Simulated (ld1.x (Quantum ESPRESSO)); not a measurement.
# Cd: generating and testing a PAW potential

Do these settings give a usable potential? It is generated, then checked for transferability, scattering, ghosts and hardness.

The numbers are computed with ld1.x (Quantum ESPRESSO) 7.5 (PBE, scalar-relativistic, spin-unpolarised reference atom).

### Step 1. Starting point

The settings as typed:

* element: cadmium (Cd, Z = 48)
* type: PAW
* frozen core: [Kr]
* valence charge: 12
* reference configuration: 4d9 5s0 5p0 (charge +3)
* partial waves: 5s (bound, empty): rcut 1.65, rcutus 1.85 bohr; 5s channel at -0.25 Ry: rcut 1.65, rcutus 1.85 bohr; 5p (bound, empty): rcut 1.75, rcutus 2.15 bohr; 5p channel at -0.8 Ry: rcut 1.75, rcutus 2.15 bohr; 4d (bound): rcut 0.85, rcutus 1.15 bohr; 4d channel at -2.8 Ry: rcut 0.85, rcutus 1.15 bohr
* local potential: all-electron potential smoothed inside 1.55 bohr (lloc = -2)
* core correction: Bessel-smoothed model core inside 0.90 bohr
* augmentation charge: PSQ, inside the norm-conserving radii

### Step 2. The generation run

The input, Cd.in:

```
 &input
   title='Cd', zed=48., rel=1, dft='PBE', iswitch=3,
   config='[Kr] 4d9 5s0 5p0',
   nld=3, rlderiv=2.35, eminld=-5.0, emaxld=5.0, deld=0.02
 /
 &inputp
   pseudotype=3, lpaw=.true., tm=.true., lloc=-2, rcloc=1.55,
   nlcc=.true., new_core_ps=.true., rcore=0.90,
   which_augfun='PSQ', rmatch_augfun_nc=.true.,
   file_pseudopw='Cd.UPF', file_wfcaegen='ae.wfc', file_wfcncgen='nc.wfc', file_beta='beta', file_chi='chi', file_wfcusgen='us.wfc'
 /
6
5S  1  0   0.00   0.00  1.65  1.85  0.0
5S  1  0   0.00  -0.25  1.65  1.85  0.0
5P  2  1   0.00   0.00  1.75  2.15  0.0
5P  2  1   0.00  -0.80  1.75  2.15  0.0
4D  3  2   9.00   0.00  0.85  1.15  0.0
4D  3  2   0.00  -2.80  0.85  1.15  0.0
 &test
   configts(1)='4d9 5s0 5p0'
 /
```

The run is started by

```sh
$ ld1.x < Cd.in > Cd.out
```

The output, Cd.out (without the banner and most projector matrices):

```text
     Program LD1 v.7.5
     --------------------------- All-electron run ----------------------------

     Cd
     scalar relativistic calculation

     atomic number is 48.00
     dft =PBE   lsd =0 sic =0 latt =0  beta=0.20 tr2=1.0E-14
     Exchange-correlation= PBE
                           (   1   4   3   4   0   0   0)
     mesh =1239 r(mesh) =  99.86297 a.u. xmin = -7.00 dx = 0.01250
     1 Ry =  13.60569312 eV, c = 137.03599908

     n l     nl                  e(Ry)          e(Ha)          e(eV)
     1 0     1S 1( 2.00)     -1952.2726      -976.1363    -26562.0224
     2 0     2S 1( 2.00)      -292.1001      -146.0500     -3974.2240
     2 1     2P 1( 6.00)      -262.3669      -131.1834     -3569.6833
     3 0     3S 1( 2.00)       -56.5960       -28.2980      -770.0283
     3 1     3P 1( 6.00)       -46.8428       -23.4214      -637.3291
     4 0     4S 1( 2.00)       -10.3956        -5.1978      -141.4387
     4 1     4P 1( 6.00)        -7.5167        -3.7583      -102.2697
     3 2     3D 1(10.00)       -31.5829       -15.7915      -429.7075
     4 2     4D 1( 9.00)        -3.3679        -1.6840       -45.8228
     5 0     5S 1( 0.00)        -2.3712        -1.1856       -32.2625
     5 1     5P 1( 0.00)        -1.7792        -0.8896       -24.2071

     final scf error:  2.5E-15 reached in  24 iterations

     Etot =  -11184.579779 Ry,   -5592.289889 Ha, -152173.960183 eV

     Ekin =   11638.819177 Ry,    5819.409589 Ha,  158354.202039 eV
     Encl =  -26925.587198 Ry,  -13462.793599 Ha, -366341.276566 eV
     Eh   =    4408.700070 Ry,    2204.350035 Ha,   59983.420217 eV
     Exc  =    -306.511828 Ry,    -153.255914 Ha,   -4170.305873 eV

     normalization and overlap integrals

     s(1S/1S) =  1.000000  <r> =   0.0304  <r2> =    0.0012  r(max) =   0.0196
     s(2S/2S) =  1.000000  <r> =   0.1317  <r2> =    0.0204  r(max) =   0.1112
     s(2P/2P) =  1.000000  <r> =   0.1149  <r2> =    0.0161  r(max) =   0.0888
     s(3S/3S) =  1.000000  <r> =   0.3583  <r2> =    0.1468  r(max) =   0.3218
     s(3P/3P) =  1.000000  <r> =   0.3571  <r2> =    0.1480  r(max) =   0.3178
     s(4S/4S) =  1.000000  <r> =   0.8758  <r2> =    0.8681  r(max) =   0.7916
     s(4P/4P) =  1.000000  <r> =   0.9523  <r2> =    1.0363  r(max) =   0.8427
     s(3D/3D) =  1.000000  <r> =   0.3347  <r2> =    0.1333  r(max) =   0.2668
     s(4D/4D) =  1.000000  <r> =   1.1973  <r2> =    1.6959  r(max) =   0.9669
     s(5S/5S) =  1.000000  <r> =   2.2758  <r2> =    5.8001  r(max) =   2.0468
     s(5P/5P) =  1.000000  <r> =   2.6609  <r2> =    7.9387  r(max) =   2.3781

     ------------------------ End of All-electron run ------------------------

     --------------------- Generating PAW atomic setup --------------------

      Generating local potential from pseudized AE potential:
      Matching radius rcloc =   1.5500
      Enforcing V''(0)=0 (lloc=-2)

      Local pseudo, rcloc= 1.535 Estimated cut-off energy=    13.40 Ry

      Computing core charge for nlcc:

       r > 0.91 : true rho core
      Core charge pseudized with two Bessel functions
      Integrated core pseudo-charge :  11.45
      Wfc-us  5S rcutus= 1.829  Estimated cut-off energy=    12.51 Ry
      Wfc-us  5S rcutus= 1.829  Estimated cut-off energy=    15.22 Ry
      Wfc-us  5P rcutus= 2.125  Estimated cut-off energy=    16.01 Ry
      Wfc-us  5P rcutus= 2.125  Estimated cut-off energy=    17.30 Ry
      Wfc-us  4D rcutus= 1.137  Estimated cut-off energy=    87.51 Ry
      Wfc-us  4D rcutus= 1.137  Estimated cut-off energy=    88.83 Ry

     Required augmentation: PSQ   radius:    2.150000

     Q pseudized with Bessel functions
     Expected ecutrho=     529.9314 due to l1=  2   l2=  2

     Estimated PAW energy = -376.923012 Ryd

     The PAW screened D coefficients
     0.51571     0.63932     0.00000     0.00000     0.00000     0.00000
     0.63932     0.77313     0.00000     0.00000     0.00000     0.00000
     0.00000     0.00000     0.51452     0.57433     0.00000     0.00000
     0.00000     0.00000     0.57433     0.63667     0.00000     0.00000
     0.00000     0.00000     0.00000     0.00000    -3.65934    -2.58141
     0.00000     0.00000     0.00000     0.00000    -2.58141    -1.82159

     The PAW descreened D coefficients (US)
     1.09420     1.10016     0.00000     0.00000     0.00000     0.00000
     1.10016     1.10656     0.00000     0.00000     0.00000     0.00000
     0.00000     0.00000     0.87453     0.86004     0.00000     0.00000
     0.00000     0.00000     0.86004     0.84406     0.00000     0.00000
     0.00000     0.00000     0.00000     0.00000    -3.64289    -2.56121
     0.00000     0.00000     0.00000     0.00000    -2.56121    -1.80115

     ------------------- End of pseudopotential generation -------------------

     [... the all-electron block is printed once more ...]


     Computing logarithmic derivative in   2.36332

       Warning: n=1, l=0 expected 0 nodes, found 1
       Setting wfc to zero for this iteration
       (This warning will only be printed once per wavefunction)

       Zero norm: self consistency problem; state:  2 (l=  0, j=0.0)
     Computing logarithmic derivative in   2.36332
     Computing the partial wave expansion
     R is outside the sphere for l=    0 j= 0.00
     R is outside the sphere for l=    0 j= 0.00
     R is outside the sphere for l=    1 j= 0.00
     R is outside the sphere for l=    1 j= 0.00
     R is outside the sphere for l=    2 j= 0.00
     R is outside the sphere for l=    2 j= 0.00

     ---------------------- Testing the pseudopotential ----------------------

     Cd
     scalar relativistic calculation

     atomic number is 48.00   valence charge is 12.00
     dft = SLA  PW   PBX  PBC   lsd =0 sic =0 latt =0  beta=0.20 tr2=1.0E-14
     mesh =1239 r(mesh) =  99.86297 xmin = -7.00 dx = 0.01250

     n l     nl             e AE (Ry)        e PS (Ry)    De AE-PS (Ry)
     3 2     4D   1( 9.00)       -3.36791       -3.36793        0.00002
     1 0     5S   1( 0.00)       -2.37125       -2.37125        0.00000
     2 1     5P   1( 0.00)       -1.77919       -1.77919        0.00000

     eps = 6.5E-17  iter =  4

     Etot =  -11184.579779 Ry,   -5592.289889 Ha, -152173.960183 eV
     Etotps =  -376.923092 Ry,    -188.461546 Ha,   -5128.299922 eV

     Ekin =     179.118093 Ry,      89.559046 Ha,    2437.025802 eV
     Encl =    -310.796315 Ry,    -155.398157 Ha,   -4228.599283 eV
     Ehrt =      61.266918 Ry,      30.633459 Ha,     833.578891 eV
     Ecxc =    -306.511788 Ry,    -153.255894 Ha,   -4170.305333 eV
     (Ecc =     -21.758693 Ry,     -10.879346 Ha,    -296.042098 eV)

     ---------------------- End of pseudopotential test ----------------------
```

Wall time 3.2 s (1 thread of Neoverse-N1, shared host). (Generation and the later configuration tests together.)

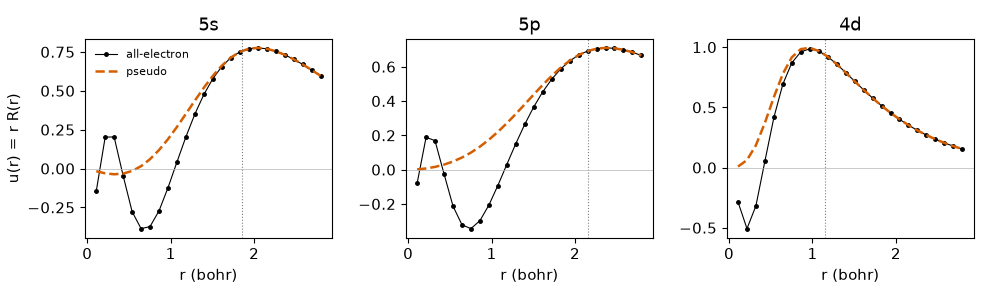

All-electron and pseudo partial waves (5s, 5p, 4d), with the matching radii dotted. The curves join 26 sampled radii, too few to resolve the innermost nodes.

### Step 3. Testing the new file in other configurations

The input, Cd.test.in:

```
 &input
   title='Cd', zed=48., rel=1, dft='PBE', iswitch=2,
   config='[Kr] 4d9 5s0 5p0'
 /
 &test
   file_pseudo='Cd.UPF', nconf=8,
   configts(1)='4d9 5s0 5p0',
   configts(2)='4d10 5s2 5p0',
   configts(3)='4d10 5s1 5p0',
   configts(4)='4d10 5s0 5p0',
   configts(5)='4d10 5s0 5p1',
   configts(6)='4d8 5s0 5p0',
   configts(7)='4d10 5s0 5p2',
   configts(8)='4d9 5s2 5p1'
 /
```

The run is started by

```sh
$ ld1.x < Cd.test.in > Cd.test.out
```

Cd.test.out, the pseudopotential blocks, each with the warnings that came before it:

```text
     Warning: n=1, l=0 expected 0 nodes, found 1
     ---------------------- Testing the pseudopotential ----------------------

     Cd
     scalar relativistic calculation

     atomic number is 48.00   valence charge is 12.00
     dft =SLA  PW   PBX  PBC   lsd =0 sic =0 latt =0  beta=0.20 tr2=1.0E-14
     mesh =1239 r(mesh) =  99.86297 xmin = -7.00 dx = 0.01250

     n l     nl             e AE (Ry)        e PS (Ry)    De AE-PS (Ry)
     3 2     4D   1( 9.00)       -3.36791       -3.36793        0.00002
     1 0     5S   1( 0.00)       -2.37125       -2.37125        0.00000
     2 1     5P   1( 0.00)       -1.77919       -1.77919        0.00000

     eps = 6.5E-17  iter =  4

     Etot =  -11184.579779 Ry,   -5592.289889 Ha, -152173.960183 eV
     Etotps =  -376.923092 Ry,    -188.461546 Ha,   -5128.299922 eV

     Ekin =     179.118093 Ry,      89.559046 Ha,    2437.025802 eV
     Encl =    -310.796315 Ry,    -155.398157 Ha,   -4228.599283 eV
     Ehrt =      61.266918 Ry,      30.633459 Ha,     833.578891 eV
     Ecxc =    -306.511788 Ry,    -153.255894 Ha,   -4170.305333 eV
     (Ecc =     -21.758693 Ry,     -10.879346 Ha,    -296.042098 eV)

     ---------------------- End of pseudopotential test ----------------------

     BEWARE! Errors in PS-KS equations
     Warning: n=3, l=2 expected 0 nodes, found 1
     ---------------------- Testing the pseudopotential ----------------------

     Cd
     [...]
     n l     nl             e AE (Ry)        e PS (Ry)    De AE-PS (Ry)
     3 2     4D   1(10.00)       -0.86235       -2.22446        1.36211  !
     1 0     5S   1( 2.00)       -0.41595       -0.41595        0.00000
     2 1     5P   1( 0.00)       -0.08698       -0.11308        0.02610  !

     eps = 6.9E-15  iter = 39

     Etot =  -11189.313619 Ry,   -5594.656809 Ha, -152238.367353 eV
     Etotps =  -380.541348 Ry,    -190.270674 Ha,   -5177.528803 eV
     dEtot_ae =      -4.733840 Ry
     dEtot_ps =      -3.618256 Ry,   Delta E=      -1.115584 Ry

     [...]
     ---------------------- End of pseudopotential test ----------------------

     BEWARE! Errors in PS-KS equations
     ---------------------- Testing the pseudopotential ----------------------

     Cd
     [...]
     n l     nl             e AE (Ry)        e PS (Ry)    De AE-PS (Ry)
     3 2     4D   1(10.00)       -1.50745       -2.22446        0.71701  !
     1 0     5S   1( 1.00)       -0.95974       -0.95974        0.00000
     2 1     5P   1( 0.00)       -0.54202       -0.42188       -0.12014  !

     eps = 2.3E-15  iter = 24

     Etot =  -11188.632128 Ry,   -5594.316064 Ha, -152229.095197 eV
     Etotps =  -380.669192 Ry,    -190.334596 Ha,   -5179.268207 eV
     dEtot_ae =      -4.052349 Ry
     dEtot_ps =      -3.746100 Ry,   Delta E=      -0.306249 Ry

     [...]
     ---------------------- End of pseudopotential test ----------------------

     ---------------------- Testing the pseudopotential ----------------------

     Cd
     [...]
     n l     nl             e AE (Ry)        e PS (Ry)    De AE-PS (Ry)
     3 2     4D   1(10.00)       -2.23756       -2.22446       -0.01309  !
     1 0     5S   1( 0.00)       -1.56658       -1.56658        0.00000
     2 1     5P   1( 0.00)       -1.07267       -1.07309        0.00042

     eps = 2.2E-15  iter = 10

     Etot =  -11187.373385 Ry,   -5593.686692 Ha, -152211.969123 eV
     Etotps =  -379.709457 Ry,    -189.854728 Ha,   -5166.210342 eV
     dEtot_ae =      -2.793606 Ry
     dEtot_ps =      -2.786364 Ry,   Delta E=      -0.007241 Ry

     [...]
     ---------------------- End of pseudopotential test ----------------------

     ---------------------- Testing the pseudopotential ----------------------

     Cd
     [...]
     n l     nl             e AE (Ry)        e PS (Ry)    De AE-PS (Ry)
     3 2     4D   1(10.00)       -1.62258       -1.61122       -0.01136  !
     1 0     5S   1( 0.00)       -1.03381       -1.03381        0.00000
     2 1     5P   1( 1.00)       -0.60173       -0.60246        0.00073

     eps = 2.5E-15  iter = 15

     Etot =  -11188.207411 Ry,   -5594.103706 Ha, -152223.316637 eV
     Etotps =  -380.544207 Ry,    -190.272103 Ha,   -5177.567696 eV
     dEtot_ae =      -3.627633 Ry
     dEtot_ps =      -3.621115 Ry,   Delta E=      -0.006518 Ry

     [...]
     ---------------------- End of pseudopotential test ----------------------

     ---------------------- Testing the pseudopotential ----------------------

     Cd
     [...]
     n l     nl             e AE (Ry)        e PS (Ry)    De AE-PS (Ry)
     3 2     4D   1( 8.00)       -4.59522       -4.62196        0.02675  !
     1 0     5S   1( 0.00)       -3.24650       -3.24650        0.00000
     2 1     5P   1( 0.00)       -2.56540       -2.57104        0.00564  !

     eps = 1.9E-16  iter =  7

     Etot =  -11180.606266 Ry,   -5590.303133 Ha, -152119.897787 eV
     Etotps =  -372.936771 Ry,    -186.468386 Ha,   -5074.063261 eV
     dEtot_ae =       3.973513 Ry
     dEtot_ps =       3.986321 Ry,   Delta E=      -0.012808 Ry

     [...]
     ---------------------- End of pseudopotential test ----------------------

     ---------------------- Testing the pseudopotential ----------------------

     Cd
     [...]
     n l     nl             e AE (Ry)        e PS (Ry)    De AE-PS (Ry)
     3 2     4D   1(10.00)       -1.12300       -1.11222       -0.01077  !
     1 0     5S   1( 0.00)       -0.58278       -0.58278        0.00000
     2 1     5P   1( 2.00)       -0.20444       -0.20492        0.00047

     eps = 8.4E-15  iter = 10

     Etot =  -11188.602876 Ry,   -5594.301438 Ha, -152228.697212 eV
     Etotps =  -380.940400 Ry,    -190.470200 Ha,   -5182.958187 eV
     dEtot_ae =      -4.023097 Ry
     dEtot_ps =      -4.017308 Ry,   Delta E=      -0.005789 Ry

     [...]
     ---------------------- End of pseudopotential test ----------------------
```

3 tests gave no usable energy difference (4d10 5s2 5p0; 4d10 5s1 5p0; 4d9 5s2 5p1); the test run stopped with "negative rho".

Energies count from the reference configuration 4d9 5s0 5p0; the error is all-electron less pseudo.

```csv
valence configuration,charge,ΔE all-electron (eV),error AE − PS (meV)
4d10 5s0 5p0,+2,-38.009,-99
4d10 5s0 5p1,+1,-49.356,-89
4d8 5s0 5p0,+4,54.062,-174
4d10 5s0 5p2,0,-54.737,-79
```

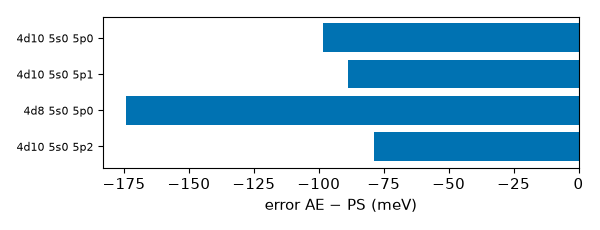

Error of the potential in each test configuration.

### Step 4. Scattering by logarithmic derivatives

Taken from the files of the generation run. The phase is arctan(r·u′/u) with u = r·R, unwrapped, with energies in Ry. A pole is an energy at which the radial function vanishes at the test radius. The pseudo phase is shifted by a multiple of π to meet the all-electron one at the reference energy. Levels narrower than the energy grid can be missing from the poles. The last column is the largest difference on the grid between −1 and +1 Ry.

```tsv
channel	radius (bohr)	reference (Ry)	poles AE	poles PS	window around the reference with phases within 0.05 rad (Ry)	largest difference near zero (rad)
s	2.36	-2.37	0.03	0.03	below 4.6	0.000
p	2.36	-1.78	1.51	-0.67, 1.61	below -0.7	3.140
d	2.36	-3.37	-3.15, 4.15	-3.15, 4.13	the whole range	0.007
```

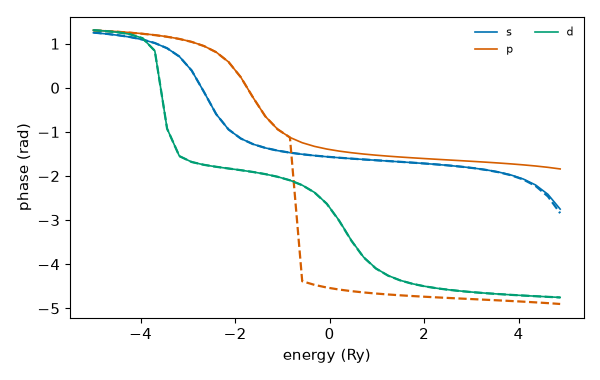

All-electron (solid) and pseudo (dashed) phases against energy.

### Step 5. Plane-wave convergence, by spherical Bessel functions

This step uses the generator's waves and projectors in a separate script. Basis: spherical Bessel functions vanishing at 20 bohr, q² up to the cutoff; potential fixed at the reference.

All-electron valence levels (Ry): 5s -2.3712, 5p -1.7792, 4d -3.3679. The lowest levels of each channel (Ry) by cutoff; the last column sums, over occupied levels, occupation times the distance from the level at 400 Ry. A positive value at high cutoff is not a bound level.

| cutoff (Ry) | s #1 | s #2 | p #1 | d #1 | f #1 | Σ f·Δε (mRy) |
| --- | --- | --- | --- | --- | --- | --- |
| 8 | -4.2743 | -2.3281 | -1.7741 | -1.6968 | -0.6573 | 15041.3 |
| 21 | -5.7832 | -2.3708 | -1.7791 | -2.5177 | -0.6660 | 7652.6 |
| 40 | -5.7974 | -2.3712 | -1.7792 | -3.1725 | -0.6664 | 1759.9 |
| 70 | -5.7991 | -2.3713 | -1.7792 | -3.3630 | -0.6664 | 45.5 |
| 90 | -5.7992 | -2.3713 | -1.7792 | -3.3673 | -0.6664 | 6.2 |
| 110 | -5.7992 | -2.3713 | -1.7792 | -3.3674 | -0.6664 | 5.3 |
| 160 | -5.7992 | -2.3713 | -1.7792 | -3.3679 | -0.6664 | 0.7 |
| 200 | -5.7992 | -2.3713 | -1.7792 | -3.3680 | -0.6664 | 0.4 |
| 400 | -5.7992 | -2.3713 | -1.7792 | -3.3680 | -0.6664 | 0.0 |

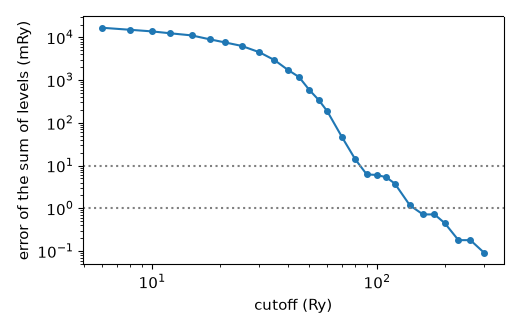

Occupation-weighted error of the valence levels against the cutoff; the dotted lines mark 10 and 1 mRy.

The sum stays within 10 mRy from 90 Ry and within 1 mRy from 160 Ry. The sum leaves out empty levels, which can need more. Ghost test: ghost state, bound below the all-electron valence or empty levels of the same l: s at -78.9 eV.

### Step 6. What came out

| quantity | value |
| --- | --- |
| cutoffs for 10 and 1 mRy, occupied levels | 90 Ry and 160 Ry |
| bound ghosts | s at -78.90 eV |
| largest test error (AE − PS) | -174 meV, for 4d8 5s0 5p0 (3 tests unsolved) |
| largest phase difference near zero energy, channels read | 3.140 rad |
| lowest eigenvalue of the overlap (Bessel basis) | 0.587 (p) |
| density cutoff estimated by the generator | 530 Ry |

It has a bound ghost (s), a state that the atom doesn't have, and that rules the file out. The worst unpolarised test, 4d8 5s0 5p0, is off by 174 meV on 54.1 eV; by total energies transferability rates as poor. That test lies far up in energy; among those under 40 eV, nearer to bonding, the largest error is 99 meV. The test run broke off, so later configurations gave nothing; the verdict rests on few tests. It counts as hard, with 90 Ry needed at the looser tolerance. Near zero energy the largest phase difference among the channels read is 3.14 rad, in the p channel. A step near π is an extra or missing state, not a misfit of shape. The pseudo curves have a pole with no partner nearby in the atom's: p at -0.67 Ry. These are tests on the free atom; a crystal test is still owed.
